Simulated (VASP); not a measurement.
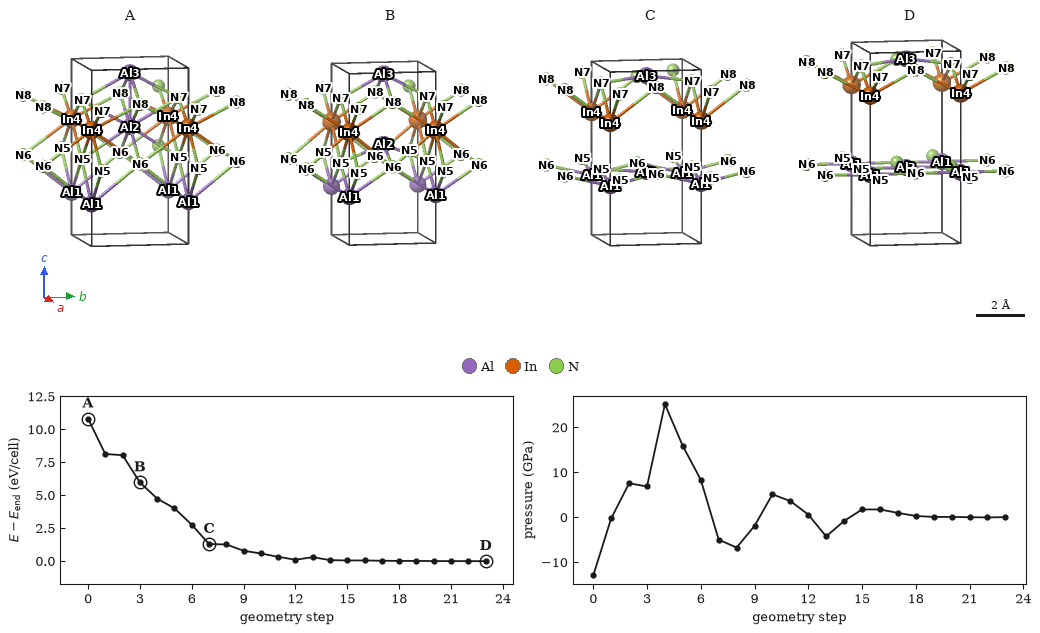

Frames of a relaxation of a crystal of Al$_{3}$InN$_{4}$ (a generated structure, set up in P4mm), marked on the history of the run. A ball-and-stick model of the cell of the calculation, seen slightly off an axis.

The run lets cell and atoms move.

These are results of Kohn-Sham DFT of a periodic cell, PBE, VASP PAW PBE potentials, recommended in VASP 6.6.1, not measurements.

Input file:
```
SYSTEM = Al3InN4
  PREC = Normal
  ENCUT = 520
  EDIFF = 1E-4
  ISMEAR = 0
  SIGMA = 0.15
  LREAL = .False.
  LASPH = .True.
  NELM = 60
  ALGO = Fast
  ISIF = 3
  LWAVE = .False.
  LCHARG = .False.
  GGA = PE
  IBRION = 2
  NSW = 24
  EDIFFG = -0.08
```

Run as
```bash
cat potpaw_PBE.64/Al/POTCAR potpaw_PBE.64/In_d/POTCAR potpaw_PBE.64/N/POTCAR > POTCAR
mpirun -np 1 vasp_std > vasp.out
```

> What happens along the run?

The relaxation stopped without meeting its thresholds, so the last structure isn't shown to be converged. Al2 moves most relative to the cell: 2.18 Å along −c. Largest moves by element: Al 2.18 Å, In 0.97 Å, N 0.86 Å. Cell: a = b 4.127 → 3.851 Å (−6.7 %), c 7.398 → 8.086 Å (+9.3 %). Volume −4.8 %. Near-neighbour distances that change, for instance: Al2–N7 2.372 → 4.725 Å, Al2–Al3 2.262 → 4.568 Å, In4–N5 2.531 → 3.821 Å, Al1–N5 2.632 → 1.926 Å. Bonds break: Al2–Al3 (2.26 → 4.57 Å), In4–N5 (2.53 → 3.82 Å), In4–N6 (2.53 → 3.82 Å). Bond angles that change, for instance: Al3–N8–Al3 124.3° → 165.0°, N7–Al3–N7 124.3° → 165.0°, N7–Al3–N8 77.4° → 89.0°. The space group stays P4mm (No. 99). After 23 geometry steps the energy has fallen by 10.826 eV per cell of the calculation. The largest force component goes from 5.6 to 0.11 eV/Å. Pressure: −12.90 GPa at the start and 0.06 GPa at the end. From step 0 to 3: Al2 moves most (0.64 Å), volume −22.8 %, energy −4.848 eV per cell of the calculation. From step 3 to 7: Al2 moves most (1.19 Å), volume +12.2 %, energy −4.679 eV per cell of the calculation. From step 7 to 23: In4 moves most (0.58 Å), volume +9.9 %, energy −1.299 eV per cell of the calculation.

```json
{"step": "0", "E − E(0), meV/atom": "0.00", "largest force component, eV/Å": "5.6069", "pressure, GPa": "-12.90", "volume, Å³/atom": "15.747"}
{"step": "1", "E − E(0), meV/atom": "-336.70", "largest force component, eV/Å": "3.3721", "pressure, GPa": "-0.24", "volume, Å³/atom": "13.005"}
{"step": "2", "E − E(0), meV/atom": "-347.54", "largest force component, eV/Å": "3.1242", "pressure, GPa": "7.58", "volume, Å³/atom": "12.317"}
{"step": "3", "E − E(0), meV/atom": "-606.05", "largest force component, eV/Å": "3.2275", "pressure, GPa": "6.88", "volume, Å³/atom": "12.159"}
{"step": "4", "E − E(0), meV/atom": "-759.53", "largest force component, eV/Å": "11.6773", "pressure, GPa": "25.15", "volume, Å³/atom": "11.688"}
{"step": "5", "E − E(0), meV/atom": "-851.93", "largest force component, eV/Å": "7.4291", "pressure, GPa": "15.86", "volume, Å³/atom": "11.861"}
{"step": "6", "E − E(0), meV/atom": "-1007.14", "largest force component, eV/Å": "5.9269", "pressure, GPa": "8.39", "volume, Å³/atom": "12.369"}
{"step": "7", "E − E(0), meV/atom": "-1190.96", "largest force component, eV/Å": "3.2891", "pressure, GPa": "-4.94", "volume, Å³/atom": "13.647"}
{"step": "8", "E − E(0), meV/atom": "-1195.00", "largest force component, eV/Å": "2.9388", "pressure, GPa": "-6.72", "volume, Å³/atom": "13.863"}
{"step": "9", "E − E(0), meV/atom": "-1254.59", "largest force component, eV/Å": "2.1900", "pressure, GPa": "-1.91", "volume, Å³/atom": "13.529"}
{"step": "10", "E − E(0), meV/atom": "-1280.43", "largest force component, eV/Å": "1.1977", "pressure, GPa": "5.13", "volume, Å³/atom": "13.186"}
{"step": "11", "E − E(0), meV/atom": "-1312.27", "largest force component, eV/Å": "0.7670", "pressure, GPa": "3.63", "volume, Å³/atom": "13.476"}
{"step": "12", "E − E(0), meV/atom": "-1339.86", "largest force component, eV/Å": "0.3270", "pressure, GPa": "0.63", "volume, Å³/atom": "13.952"}
{"step": "13", "E − E(0), meV/atom": "-1315.35", "largest force component, eV/Å": "0.9415", "pressure, GPa": "-4.23", "volume, Å³/atom": "14.936"}
{"step": "14", "E − E(0), meV/atom": "-1343.78", "largest force component, eV/Å": "0.2048", "pressure, GPa": "-0.80", "volume, Å³/atom": "14.199"}
{"step": "15", "E − E(0), meV/atom": "-1346.56", "largest force component, eV/Å": "0.2716", "pressure, GPa": "1.76", "volume, Å³/atom": "14.179"}
{"step": "16", "E − E(0), meV/atom": "-1346.57", "largest force component, eV/Å": "0.1422", "pressure, GPa": "1.77", "volume, Å³/atom": "14.180"}
{"step": "17", "E − E(0), meV/atom": "-1349.43", "largest force component, eV/Å": "0.2831", "pressure, GPa": "1.00", "volume, Å³/atom": "14.424"}
{"step": "18", "E − E(0), meV/atom": "-1351.01", "largest force component, eV/Å": "0.2762", "pressure, GPa": "0.32", "volume, Å³/atom": "14.706"}
{"step": "19", "E − E(0), meV/atom": "-1351.16", "largest force component, eV/Å": "0.2444", "pressure, GPa": "0.11", "volume, Å³/atom": "14.817"}
{"step": "20", "E − E(0), meV/atom": "-1352.43", "largest force component, eV/Å": "0.1343", "pressure, GPa": "0.11", "volume, Å³/atom": "14.886"}
{"step": "21", "E − E(0), meV/atom": "-1353.06", "largest force component, eV/Å": "0.1160", "pressure, GPa": "0.04", "volume, Å³/atom": "14.975"}
{"step": "22", "E − E(0), meV/atom": "-1353.06", "largest force component, eV/Å": "0.1278", "pressure, GPa": "0.00", "volume, Å³/atom": "14.983"}
{"step": "23", "E − E(0), meV/atom": "-1353.28", "largest force component, eV/Å": "0.1072", "pressure, GPa": "0.06", "volume, Å³/atom": "14.994"}
```

Limits of the set-up: layers or molecules are held without a dispersion correction, so their spacing is unreliable.

Timing: the PBE cell relaxation behind this (8 atoms in its input) lasted 5.8 min of wall time on one MPI rank of Intel Xeon Platinum 8259CL (Skylake/Cascade Lake). The host was shared with other jobs.
